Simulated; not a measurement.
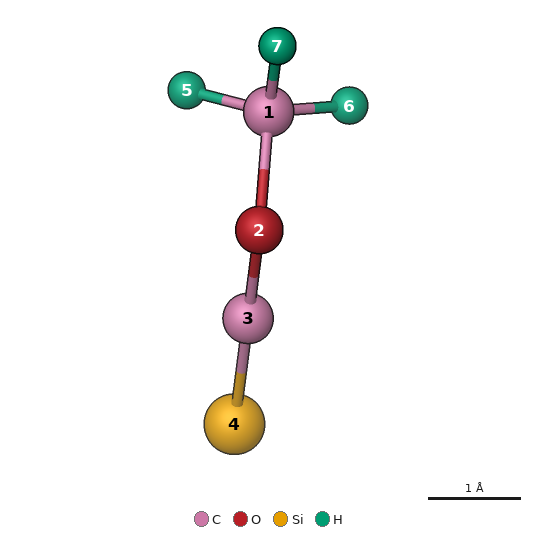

The atoms are numbered. State: charge −1, singlet. Computed geometry: PBE0-D4/def2-TZVPD optimisation. No frequency run is at hand to confirm it as a minimum.

Estimate the angles O2–C1–H5, O2–C1–H7, H5–C1–H6, H5–C1–H7, C1–O2–C3, O2–C3–Si4.

```json
{"angle": "O2–C1–H5", "degrees": "110.4"}
{"angle": "O2–C1–H7", "degrees": "107.8"}
{"angle": "H5–C1–H6", "degrees": "108.1"}
{"angle": "H5–C1–H7", "degrees": "110.1"}
{"angle": "C1–O2–C3", "degrees": "113.1"}
{"angle": "O2–C3–Si4", "degrees": "178.4"}
```

Time and hardware: the PBE0-D4/def2-TZVPD run behind this (7 atoms in its input) took 37 s of wall time on 2 threads of Arm Neoverse V1. The host was shared, and the program was a development build.
